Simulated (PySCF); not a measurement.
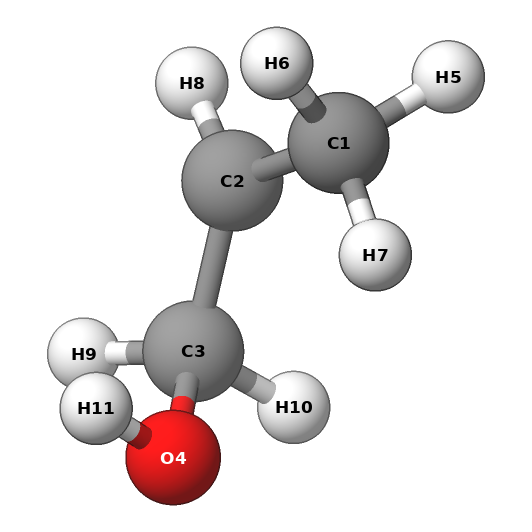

State: neutral, doublet. The geometry was computed by an optimisation with GFN2-xTB. No frequency run is at hand to confirm it as a minimum. Method: UKS B3LYP, pcH-1 on C H O, non-relativistic (PySCF 2.14.0). Fermi-contact and spin-dipolar terms alone, no spin-orbit part.

### Which nucleus has the largest dipolar (anisotropic) hyperfine coupling?

13C at C2: principal values −79.6, −79.0, 158.6 MHz.

List the isotropic and dipolar parts for the nuclei with the largest dipolar parts, one of each equivalent set.

```tsv
atom	isotope	a_iso (MHz)	dipolar part (MHz)
C2	13C	90.3	−79.6, −79.0, 158.6
H8	1H	−61.9	−37.9, −0.4, 38.3
H9	1H	41.0	−5.8, −4.2, 10.0
H6	1H	110.9	−5.3, −4.1, 9.5
O4	17O	−19.5	−9.1, 3.9, 5.3
H5	1H	117.7	−5.3, −3.2, 8.4
H7	1H	2.8	−4.6, −3.8, 8.4
H11	1H	−1.1	−6.2, −1.9, 8.1
```

Run time: the PySCF run behind this (11 atoms in its input) took 18 s on one thread of Arm Neoverse V1, with a peak memory of 0.67 GiB. The host was shared with other jobs, which can slow a run.
